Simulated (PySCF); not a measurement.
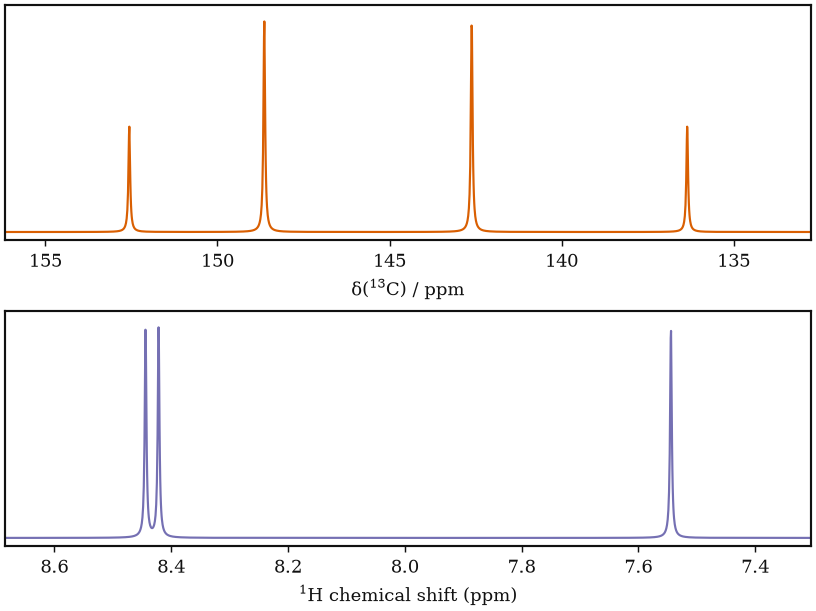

GIAO shifts, PBE0/pcSseg-1 with PySCF 2.14.0, at a GFN2-xTB geometry (no frequency check), against TMS for ¹³C and TMS for ¹H computed at the same level. Gas phase, fully decoupled, line heights follow the number of nuclei, widths are arbitrary (no quadrupolar broadening); values of one conformer, averaged over methyl-type rotors and exact or near symmetry; other conformers aren't averaged in.

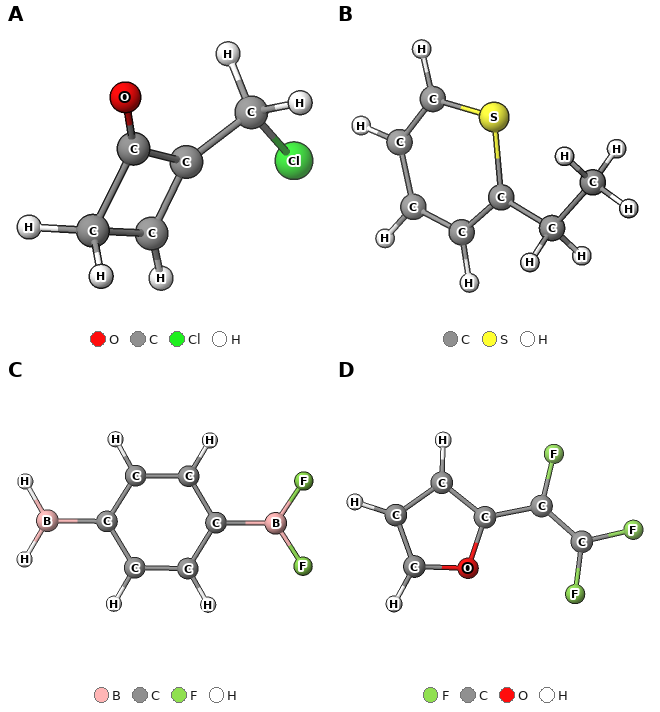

Which molecule was computed? The candidates are drawn in the second picture. Charge and spin: A neutral singlet; B +1 singlet; C neutral singlet; D neutral singlet.

Answer. Structure C, C₆H₆B₂F₂, SMILES Bc1ccc(B(F)F)cc1. Its ¹³C signals: 152.6 (1 C), 148.6 (2 C), 142.6 (2 C), 136.3 (1 C) ppm. Its ¹H signals: 8.44 (2 H), 8.42 (2 H), 7.54 (2 H) ppm.

Caveats: the tight-binding geometry is rougher than a DFT one and adds to the error.

Timing: 4 timed runs behind this (PBE0/pcSseg-1 NMR shielding; inputs of 12 to 17 atoms) needed 13 to 37 s of wall time each, on one thread of Arm Neoverse V1 or Arm Neoverse V2. The hosts were shared, so the times are rough.
